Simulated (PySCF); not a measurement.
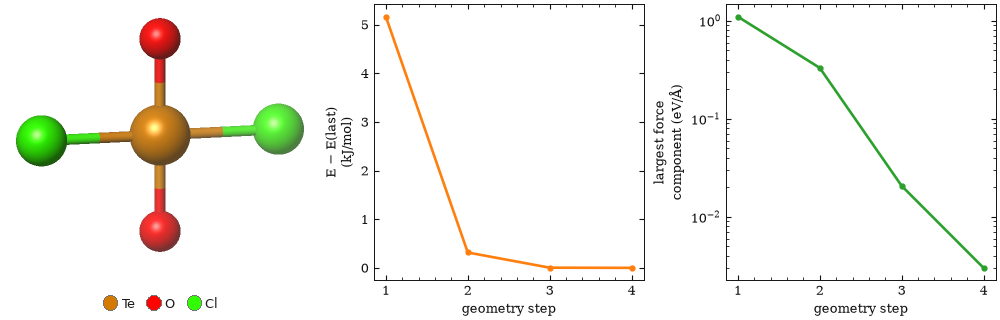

Beside the plot: the molecule at the start.

History of a geometry optimisation. TeO2Cl2 (SMILES [O-][Te@SP2+2]([O-])(Cl)Cl); PySCF, RKS-based PBE0, Te def2-SVP with ECP28, O def2-SVP, Cl def2-SVP; non-relativistic Hamiltonian with scalar-relativistic core potentials; density fitting. The start has point group D2h, which is kept. A held symmetry can leave a saddle point.

The optimisation met its thresholds at geometry 4, counting the start as the first. The energy fell by about 5.2 kJ/mol from the first step to the last. The largest force component goes from about 1.1 eV/Å at the start to 3 × 10⁻³ eV/Å at the end.

Time and hardware: the PySCF run behind this (5 atoms in its input) took 5.7 s (wall time) on 4 threads (processor not recorded).
